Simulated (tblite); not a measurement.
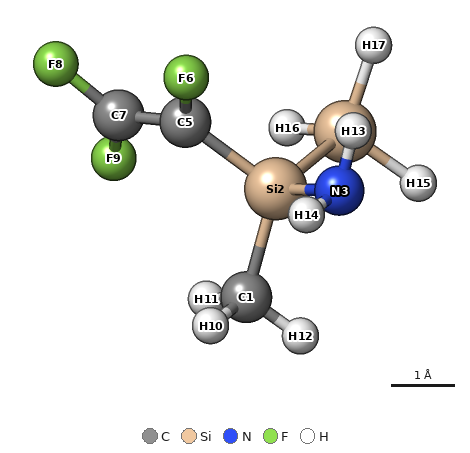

Figure 1. The structure as given in the input (ball-and-stick view, seen at a tilt; atoms are numbered from 1 in the order of the input).

**Geometry relaxation of C₃H₈F₃NSi₂ (part 1 of 2)**

System: C₃H₈F₃NSi₂.
Method: GFN2-xTB geometry optimisation, gas phase (tblite 0.8.0).

It belongs to a series of runs on one base structure; here: H on Si replaced by CF=CF2.

The input
```
{"job": {"kind": "relax", "xc": "GFN2-xTB", "basis": "xTB"}, "charge": 0, "multiplicity": 1}
C     -0.142500    -1.237100    -1.483100
Si     0.189100    -0.447700     0.159100
N      0.602000    -1.692400     1.300100
Si     1.952200     1.093900    -0.130500
C     -1.254300     0.484200     0.813100
F     -1.650100     0.221900     2.073600
C     -1.939400     1.401300     0.107800
F     -2.981800     2.027800     0.693000
F     -1.597800     1.704700    -1.157500
H     -0.999400    -1.929400    -1.413200
H     -0.400200    -0.484300    -2.240400
H      0.711500    -1.801400    -1.840800
H      0.733200    -1.278800     2.230000
H     -0.194300    -2.322100     1.405800
H      3.149600     0.411000    -0.672900
H      1.521600     2.158400    -1.048300
H      2.293500     1.702000     1.194600
```

The first line tells a small driver script what to run in tblite; the rest is the geometry in Å.

Run on 1 CPU thread, shared host.

Launched with:
```bash
OMP_NUM_THREADS=1 python <driver script> task.json out
```

Log
```
step      E/eV     max force
  0    -844.36735    2.430
  1    -844.52944    1.449
  2    -844.62531    0.979
  3    -844.67798    0.640
  4    -844.70707    0.418
  5    -844.71779    0.290
  6    -844.73415    0.378
  7    -844.74675    0.306
  8    -844.75607    0.209
  9    -844.76152    0.166
 10    -844.76565    0.185
 11    -844.76878    0.176
 12    -844.77148    0.147
 13    -844.77373    0.124
 14    -844.77596    0.129
 15    -844.77879    0.132
 16    -844.78210    0.202
 17    -844.78514    0.195
 18    -844.78726    0.118
 19    -844.78869    0.121
 20    -844.79003    0.093
 21    -844.79163    0.106
 22    -844.79342    0.104
 23    -844.79510    0.140
 24    -844.79644    0.143
 25    -844.79758    0.095
 26    -844.79878    0.098
 27    -844.80002    0.107
 28    -844.80111    0.094
 29    -844.80189    0.064
 30    -844.80235    0.047
 31    -844.80273    0.069
 32    -844.80322    0.084
 33    -844.80384    0.075
 34    -844.80454    0.080
 35    -844.80531    0.085
 36    -844.80620    0.111
 37    -844.80708    0.113
 38    -844.80766    0.059
 39    -844.80792    0.038
 40    -844.80806    0.036
 41    -844.80826    0.061
 42    -844.80853    0.067
 43    -844.80878    0.048
 44    -844.80893    0.031
 45    -844.80902    0.023
 46    -844.80913    0.041
 47    -844.80929    0.049
 48    -844.80949    0.046
 49    -844.80969    0.042
 50    -844.80987    0.035
 51    -844.81002    0.032
 52    -844.81017    0.033
 53    -844.81026    0.027
 54    -844.81029    0.015
 55    -844.81032    0.011
 56    -844.81034    0.013
 57    -844.81037    0.019
 58    -844.81041    0.017
 59    -844.81043    0.011
 60    -844.81044    0.009
```

Trajectory as extended XYZ (Å, eV, eV/Å), 28 of the 61 frames kept, from step=0 to step=60
```
17
Properties=species:S:1:pos:R:3:forces:R:3 step=0 energy=-844.36735
C    -0.1425   -1.2371   -1.4831   -1.0210  -0.4900  -0.9270
Si    0.1891   -0.4477    0.1591    2.4220   0.1880  -0.0370
N     0.6020   -1.6924    1.3001   -0.7290   0.3700   0.6150
Si    1.9522    1.0939   -0.1305   -0.0750  -0.2530   0.4630
C    -1.2543    0.4842    0.8131   -1.4030   1.0870  -0.6830
F    -1.6501    0.2219    2.0736   -0.1120   0.1300   0.0980
C    -1.9394    1.4013    0.1078    0.3130  -0.8980   1.2890
F    -2.9818    2.0278    0.6930    0.3470   0.2850  -1.1480
F    -1.5978    1.7047   -1.1575   -0.6880   0.2210   0.8330
H    -0.9994   -1.9294   -1.4132    0.3650   0.1940  -0.2100
H    -0.4002   -0.4843   -2.2404    0.1280  -0.3170   0.2400
H     0.7115   -1.8014   -1.8408   -0.0360   0.0420   0.0430
H     0.7332   -1.2788    2.2300    0.2070  -0.4220  -0.3480
H    -0.1943   -2.3221    1.4058    0.3800  -0.2330   0.0660
H     3.1496    0.4110   -0.6729   -0.2450   0.2520   0.1220
H     1.5216    2.1584   -1.0483    0.1510  -0.0460   0.0890
H     2.2935    1.7020    1.1946   -0.0050  -0.1110  -0.5060
17
Properties=species:S:1:pos:R:3:forces:R:3 step=2 energy=-844.62531
C    -0.1674   -1.2505   -1.5061    0.4540   0.1300   0.3680
Si    0.2618   -0.4391    0.1549    0.0880   0.0170  -0.2800
N     0.5782   -1.6801    1.3155   -0.1570   0.1370  -0.1750
Si    1.9513    1.0874   -0.1162    0.2050   0.1750  -0.0200
C    -1.2741    0.4893    0.8071    0.4050  -0.3630  -0.2720
F    -1.6539    0.2270    2.0750   -0.0940   0.0200   0.1690
C    -1.9467    1.3961    0.1302    0.2210  -0.3750   0.3370
F    -2.9725    2.0404    0.6523   -0.5200   0.6810  -0.4730
F    -1.6231    1.7115   -1.1243   -0.3850   0.2620   0.1700
H    -0.9927   -1.9273   -1.4208   -0.3670  -0.3330  -0.1110
H    -0.3975   -0.4927   -2.2359   -0.0940   0.0730  -0.2290
H     0.7086   -1.8000   -1.8402   -0.1390  -0.0340  -0.1050
H     0.7419   -1.2916    2.2251    0.2560  -0.0890   0.4610
H    -0.1835   -2.3329    1.4086   -0.0260  -0.3700   0.0680
H     3.1411    0.4202   -0.6685   -0.0730   0.1620   0.0670
H     1.5275    2.1557   -1.0441    0.1430  -0.1320   0.1600
H     2.2939    1.6987    1.1776    0.0820   0.0410  -0.1330
17
Properties=species:S:1:pos:R:3:forces:R:3 step=4 energy=-844.70707
C    -0.1640   -1.2515   -1.5009   -0.0400  -0.0300  -0.0080
Si    0.2934   -0.4367    0.1418   -0.3940  -0.1180   0.0730
N     0.5604   -1.6682    1.3202   -0.0350  -0.0480   0.1260
Si    1.9618    1.0945   -0.1124    0.1190   0.1310  -0.0860
C    -1.2633    0.4696    0.8020   -0.1150   0.0760   0.0570
F    -1.6571    0.2296    2.0792    0.1220  -0.1190  -0.0040
C    -1.9490    1.3867    0.1507   -0.0800   0.0380   0.0030
F    -2.9885    2.0749    0.6103   -0.0830   0.1450  -0.1590
F    -1.6523    1.7269   -1.1020   -0.0960   0.1090  -0.0590
H    -1.0027   -1.9386   -1.4295    0.0340   0.0230  -0.0370
H    -0.4002   -0.4949   -2.2433   -0.0320  -0.0800  -0.0160
H     0.7024   -1.8028   -1.8465   -0.0400  -0.0990  -0.1400
H     0.7577   -1.3044    2.2407    0.1320  -0.1660   0.1210
H    -0.1781   -2.3544    1.4126    0.1170  -0.0980   0.0110
H     3.1359    0.4317   -0.6640    0.1730   0.0360  -0.0360
H     1.5371    2.1488   -1.0348    0.0690   0.0420   0.0130
H     2.2993    1.7007    1.1660    0.1480   0.1570   0.1410
17
Properties=species:S:1:pos:R:3:forces:R:3 step=7 energy=-844.74675
C    -0.1661   -1.2589   -1.5034   -0.0430  -0.0730  -0.0900
Si    0.2724   -0.4439    0.1463    0.1540   0.1070   0.0930
N     0.5480   -1.6652    1.3379    0.0240   0.0090   0.0090
Si    1.9775    1.1059   -0.1123   -0.1080  -0.1950   0.1890
C    -1.2770    0.4724    0.8044   -0.2280   0.1990  -0.0480
F    -1.6437    0.2146    2.0835    0.0160  -0.0480   0.0170
C    -1.9653    1.3929    0.1570   -0.1590   0.1900  -0.1360
F    -3.0073    2.1107    0.5698   -0.0260  -0.0400   0.1400
F    -1.6783    1.7465   -1.0965    0.1140  -0.0820  -0.0860
H    -1.0058   -1.9436   -1.4392   -0.0180  -0.0190  -0.0020
H    -0.4063   -0.5063   -2.2491   -0.0210  -0.0260   0.0220
H     0.6917   -1.8162   -1.8671   -0.0390  -0.0290  -0.0190
H     0.7838   -1.3353    2.2639    0.0380  -0.1350  -0.0360
H    -0.1603   -2.3823    1.4182    0.0940  -0.0710   0.0530
H     3.1567    0.4438   -0.6661    0.0840   0.0600   0.0050
H     1.5512    2.1550   -1.0312    0.0380   0.1120  -0.0500
H     2.3220    1.7216    1.1740    0.0790   0.0400  -0.0610
17
Properties=species:S:1:pos:R:3:forces:R:3 step=9 energy=-844.76152
C    -0.1685   -1.2654   -1.5071    0.0010   0.0110   0.0710
Si    0.2643   -0.4427    0.1538    0.0970   0.0520  -0.0320
N     0.5443   -1.6647    1.3458    0.0080   0.0210  -0.0710
Si    1.9796    1.1021   -0.1035   -0.0420  -0.0480   0.0450
C    -1.2956    0.4853    0.8026    0.0130   0.0130  -0.0820
F    -1.6364    0.2048    2.0853   -0.0900   0.0840  -0.0810
C    -1.9814    1.4062    0.1519   -0.0410   0.0430  -0.0150
F    -3.0201    2.1261    0.5613   -0.1020   0.0300   0.1270
F    -1.6826    1.7511   -1.1021    0.0720  -0.0670  -0.0530
H    -1.0088   -1.9473   -1.4434   -0.0540  -0.0480   0.0200
H    -0.4109   -0.5129   -2.2509   -0.0210   0.0130   0.0130
H     0.6845   -1.8250   -1.8786   -0.0180  -0.0060   0.0310
H     0.7987   -1.3580    2.2736    0.0340  -0.0700  -0.0400
H    -0.1455   -2.3993    1.4237    0.0750  -0.0520   0.0250
H     3.1720    0.4533   -0.6666   -0.0500   0.0910   0.0680
H     1.5609    2.1635   -1.0312    0.0760  -0.0530   0.0840
H     2.3384    1.7348    1.1754    0.0430  -0.0140  -0.1100
17
Properties=species:S:1:pos:R:3:forces:R:3 step=11 energy=-844.76878
C    -0.1708   -1.2680   -1.5051   -0.0180   0.0150   0.0590
Si    0.2675   -0.4389    0.1553   -0.1150  -0.0480  -0.0400
N     0.5431   -1.6634    1.3448    0.0150  -0.0090  -0.0360
Si    1.9776    1.0971   -0.0967    0.0350   0.0660  -0.0560
C    -1.3037    0.4926    0.7965    0.0790  -0.0350  -0.0450
F    -1.6396    0.2066    2.0800   -0.0990   0.1020  -0.1030
C    -1.9915    1.4152    0.1485    0.0280  -0.0370   0.0260
F    -3.0308    2.1334    0.5657   -0.0030  -0.0010  -0.0030
F    -1.6800    1.7484   -1.1073   -0.0460   0.0090   0.0140
H    -1.0128   -1.9513   -1.4435   -0.0060   0.0030   0.0440
H    -0.4141   -0.5154   -2.2500   -0.0150  -0.0050   0.0370
H     0.6802   -1.8290   -1.8810   -0.0210   0.0070   0.0500
H     0.8076   -1.3725    2.2743    0.0550  -0.0150  -0.0390
H    -0.1336   -2.4096    1.4273    0.0520  -0.0290  -0.0370
H     3.1753    0.4635   -0.6621   -0.0360   0.0470   0.0580
H     1.5701    2.1638   -1.0256    0.0540  -0.0730   0.0900
H     2.3484    1.7395    1.1687    0.0420   0.0030  -0.0200
17
Properties=species:S:1:pos:R:3:forces:R:3 step=13 energy=-844.77373
C    -0.1742   -1.2696   -1.5009   -0.0400  -0.0150  -0.0140
Si    0.2647   -0.4385    0.1542   -0.0850  -0.0350   0.0190
N     0.5432   -1.6631    1.3417    0.0270  -0.0300  -0.0010
Si    1.9775    1.0962   -0.0937    0.0040   0.0020   0.0150
C    -1.3053    0.4962    0.7890   -0.0020  -0.0010   0.0120
F    -1.6491    0.2149    2.0699   -0.0720   0.0450  -0.0120
C    -1.9971    1.4198    0.1469    0.0400  -0.0270  -0.0320
F    -3.0375    2.1377    0.5686    0.0890  -0.0550  -0.0630
F    -1.6816    1.7472   -1.1097   -0.1010   0.0720   0.0020
H    -1.0162   -1.9539   -1.4403    0.0030   0.0210   0.0530
H    -0.4175   -0.5174   -2.2466   -0.0200  -0.0080   0.0350
H     0.6755   -1.8312   -1.8787   -0.0110   0.0060   0.0530
H     0.8179   -1.3838    2.2715    0.0640   0.0220  -0.0480
H    -0.1213   -2.4193    1.4272    0.0290  -0.0260  -0.0720
H     3.1757    0.4738   -0.6550    0.0450  -0.0250   0.0100
H     1.5800    2.1602   -1.0164   -0.0080   0.0360  -0.0150
H     2.3585    1.7429    1.1623    0.0360   0.0190   0.0550
17
Properties=species:S:1:pos:R:3:forces:R:3 step=16 energy=-844.78210
C    -0.1851   -1.2742   -1.4938   -0.0080   0.0020   0.0130
Si    0.2486   -0.4418    0.1568    0.1820   0.0700   0.0520
N     0.5483   -1.6678    1.3351    0.0320  -0.0180  -0.0250
Si    1.9779    1.0939   -0.0840   -0.0070  -0.0420   0.0770
C    -1.3101    0.5019    0.7788   -0.0790  -0.0010   0.0400
F    -1.6772    0.2347    2.0541   -0.0270  -0.0300   0.1170
C    -2.0007    1.4244    0.1364    0.0040   0.0240  -0.0970
F    -3.0379    2.1386    0.5639   -0.0040  -0.0060   0.0080
F    -1.7010    1.7590   -1.1184   -0.0140   0.0670  -0.1150
H    -1.0245   -1.9573   -1.4263   -0.0600  -0.0290   0.0240
H    -0.4282   -0.5219   -2.2367   -0.0400   0.0070  -0.0280
H     0.6655   -1.8352   -1.8670    0.0070  -0.0100   0.0230
H     0.8479   -1.4008    2.2601    0.0350   0.0170  -0.0360
H    -0.0944   -2.4422    1.4151    0.0180  -0.0250  -0.0420
H     3.1856    0.4865   -0.6413    0.0300  -0.0700  -0.0040
H     1.5955    2.1620   -1.0040   -0.0510   0.0660  -0.0550
H     2.3826    1.7524    1.1614   -0.0190  -0.0220   0.0470
17
Properties=species:S:1:pos:R:3:forces:R:3 step=18 energy=-844.78726
C    -0.1937   -1.2767   -1.4875    0.0060   0.0250   0.0540
Si    0.2474   -0.4403    0.1618    0.0990   0.0640   0.0100
N     0.5552   -1.6732    1.3282    0.0440  -0.0040  -0.0340
Si    1.9787    1.0912   -0.0739    0.0690   0.0700  -0.0200
C    -1.3174    0.5052    0.7746   -0.0280  -0.0080  -0.0090
F    -1.6996    0.2478    2.0501    0.0140  -0.0130   0.0240
C    -2.0013    1.4278    0.1228   -0.0270   0.0130  -0.0230
F    -3.0366    2.1369    0.5614   -0.0630   0.0390   0.0090
F    -1.7157    1.7720   -1.1323    0.0410  -0.0010  -0.0570
H    -1.0335   -1.9605   -1.4138   -0.0230  -0.0010   0.0110
H    -0.4383   -0.5246   -2.2310   -0.0320  -0.0270  -0.0210
H     0.6594   -1.8380   -1.8559   -0.0230  -0.0050  -0.0010
H     0.8707   -1.4097    2.2483    0.0120  -0.0200  -0.0060
H    -0.0748   -2.4584    1.4025    0.0280   0.0010  -0.0130
H     3.1936    0.4892   -0.6318   -0.0370  -0.0590   0.0160
H     1.6019    2.1668   -0.9987   -0.0310  -0.0310   0.0230
H     2.3970    1.7566    1.1653   -0.0490  -0.0430   0.0380
17
Properties=species:S:1:pos:R:3:forces:R:3 step=20 energy=-844.79003
C    -0.1974   -1.2762   -1.4818   -0.0050   0.0160   0.0250
Si    0.2543   -0.4351    0.1649   -0.0570   0.0170  -0.0140
N     0.5615   -1.6757    1.3229    0.0480   0.0110  -0.0200
Si    1.9834    1.0942   -0.0703    0.0560   0.0650  -0.0360
C    -1.3227    0.5062    0.7724    0.0190   0.0120  -0.0430
F    -1.7083    0.2526    2.0500    0.0320   0.0130  -0.0770
C    -2.0031    1.4299    0.1152   -0.0320  -0.0050   0.0360
F    -3.0389    2.1378    0.5602   -0.0240   0.0210  -0.0440
F    -1.7195    1.7775   -1.1413    0.0260  -0.0420   0.0550
H    -1.0385   -1.9614   -1.4072    0.0260   0.0410   0.0320
H    -0.4447   -0.5277   -2.2297   -0.0150  -0.0420   0.0120
H     0.6552   -1.8393   -1.8507   -0.0410   0.0040   0.0000
H     0.8811   -1.4142    2.2423    0.0090  -0.0360   0.0030
H    -0.0648   -2.4646    1.3956    0.0370   0.0290  -0.0170
H     3.1947    0.4854   -0.6269   -0.0240  -0.0520   0.0090
H     1.6017    2.1675   -0.9958   -0.0190  -0.0280   0.0240
H     2.3993    1.7551    1.1703   -0.0360  -0.0250   0.0550
17
Properties=species:S:1:pos:R:3:forces:R:3 step=22 energy=-844.79342
C    -0.2026   -1.2745   -1.4724   -0.0130  -0.0050  -0.0310
Si    0.2590   -0.4265    0.1680   -0.0940  -0.0170  -0.0200
N     0.5737   -1.6776    1.3145    0.0300   0.0390  -0.0060
Si    1.9934    1.1023   -0.0673   -0.0430  -0.0510   0.0330
C    -1.3287    0.5091    0.7659    0.0410   0.0280  -0.0280
F    -1.7166    0.2593    2.0441    0.0360   0.0060  -0.0830
C    -2.0090    1.4331    0.1077   -0.0140  -0.0050   0.0390
F    -3.0451    2.1418    0.5546    0.0120  -0.0060  -0.0770
F    -1.7225    1.7814   -1.1490    0.0040  -0.0460   0.0930
H    -1.0436   -1.9596   -1.3957    0.0240   0.0390   0.0700
H    -0.4548   -0.5352   -2.2273   -0.0050  -0.0030   0.0210
H     0.6461   -1.8411   -1.8444   -0.0180   0.0010   0.0060
H     0.8962   -1.4243    2.2351    0.0140  -0.0260   0.0010
H    -0.0478   -2.4711    1.3852    0.0360   0.0490  -0.0370
H     3.1950    0.4763   -0.6199    0.0140  -0.0370  -0.0080
H     1.6003    2.1671   -0.9904   -0.0070   0.0380  -0.0210
H     2.3999    1.7516    1.1814   -0.0150  -0.0030   0.0500
17
Properties=species:S:1:pos:R:3:forces:R:3 step=24 energy=-844.79644
C    -0.2088   -1.2732   -1.4642   -0.0070  -0.0110  -0.0380
Si    0.2570   -0.4193    0.1699    0.0040  -0.0100  -0.0230
N     0.5881   -1.6774    1.3048    0.0010   0.0490   0.0000
Si    2.0002    1.1066   -0.0615   -0.0910  -0.0950   0.0560
C    -1.3321    0.5139    0.7575    0.0190   0.0200   0.0210
F    -1.7245    0.2673    2.0328    0.0280  -0.0350   0.0230
C    -2.0152    1.4361    0.1015    0.0110   0.0080  -0.0040
F    -3.0511    2.1455    0.5446   -0.0120  -0.0050  -0.0470
F    -1.7259    1.7834   -1.1529    0.0130  -0.0100  -0.0040
H    -1.0485   -1.9562   -1.3785   -0.0250  -0.0050   0.0750
H    -0.4661   -0.5424   -2.2234   -0.0080   0.0450  -0.0070
H     0.6357   -1.8433   -1.8369    0.0180  -0.0140  -0.0010
H     0.9142   -1.4364    2.2272    0.0250   0.0050   0.0020
H    -0.0270   -2.4757    1.3714    0.0200   0.0340  -0.0480
H     3.1966    0.4658   -0.6124   -0.0050  -0.0010   0.0030
H     1.5996    2.1691   -0.9853    0.0230   0.0340  -0.0080
H     2.4010    1.7483    1.1954   -0.0140  -0.0110   0.0020
17
Properties=species:S:1:pos:R:3:forces:R:3 step=27 energy=-844.80002
C    -0.2166   -1.2728   -1.4600   -0.0070   0.0010   0.0140
Si    0.2547   -0.4129    0.1677    0.0100   0.0090  -0.0100
N     0.6038   -1.6703    1.2947   -0.0140   0.0070   0.0120
Si    1.9963    1.1013   -0.0507    0.0220   0.0500  -0.0370
C    -1.3326    0.5216    0.7522   -0.0160   0.0030   0.0450
F    -1.7283    0.2705    2.0246    0.0200  -0.0380   0.0700
C    -2.0193    1.4396    0.0948    0.0230   0.0030  -0.0230
F    -3.0594    2.1478    0.5277   -0.0220  -0.0100  -0.0110
F    -1.7262    1.7836   -1.1585    0.0310   0.0110  -0.0660
H    -1.0564   -1.9525   -1.3496   -0.0150  -0.0060   0.0030
H    -0.4790   -0.5443   -2.2201   -0.0110  -0.0050  -0.0080
H     0.6268   -1.8472   -1.8293   -0.0160  -0.0080  -0.0220
H     0.9362   -1.4469    2.2189    0.0230   0.0380  -0.0030
H    -0.0029   -2.4748    1.3492    0.0010  -0.0100  -0.0290
H     3.1944    0.4549   -0.6030   -0.0640   0.0390   0.0350
H     1.6032    2.1728   -0.9782    0.0600  -0.0530   0.0710
H     2.3984    1.7417    1.2096   -0.0250  -0.0320  -0.0410
17
Properties=species:S:1:pos:R:3:forces:R:3 step=29 energy=-844.80189
C    -0.2214   -1.2727   -1.4576   -0.0120   0.0040   0.0230
Si    0.2555   -0.4082    0.1656   -0.0390   0.0090   0.0180
N     0.6113   -1.6647    1.2902   -0.0160  -0.0060   0.0050
Si    1.9946    1.1004   -0.0460    0.0350   0.0480  -0.0230
C    -1.3340    0.5263    0.7528   -0.0040  -0.0020   0.0130
F    -1.7272    0.2685    2.0255    0.0100   0.0060   0.0050
C    -2.0204    1.4420    0.0899    0.0120  -0.0130   0.0030
F    -3.0658    2.1487    0.5157    0.0110  -0.0280  -0.0220
F    -1.7236    1.7838   -1.1650    0.0250  -0.0150   0.0110
H    -1.0619   -1.9506   -1.3328    0.0090   0.0110  -0.0360
H    -0.4870   -0.5455   -2.2192   -0.0120  -0.0440   0.0100
H     0.6206   -1.8501   -1.8273   -0.0450   0.0020  -0.0210
H     0.9498   -1.4500    2.2145    0.0050   0.0370  -0.0200
H     0.0106   -2.4741    1.3346    0.0060  -0.0160  -0.0020
H     3.1886    0.4507   -0.5958   -0.0170   0.0210   0.0160
H     1.6092    2.1723   -0.9702    0.0430  -0.0010   0.0280
H     2.3942    1.7353    1.2151   -0.0110  -0.0130  -0.0060
```

Timing: the GFN2-xTB geometry optimisation behind this (17 atoms in its input) took 0.85 s on one thread of Arm Neoverse N1, with a peak memory of 0.18 GiB. The machine was shared with other jobs, which can slow a run.
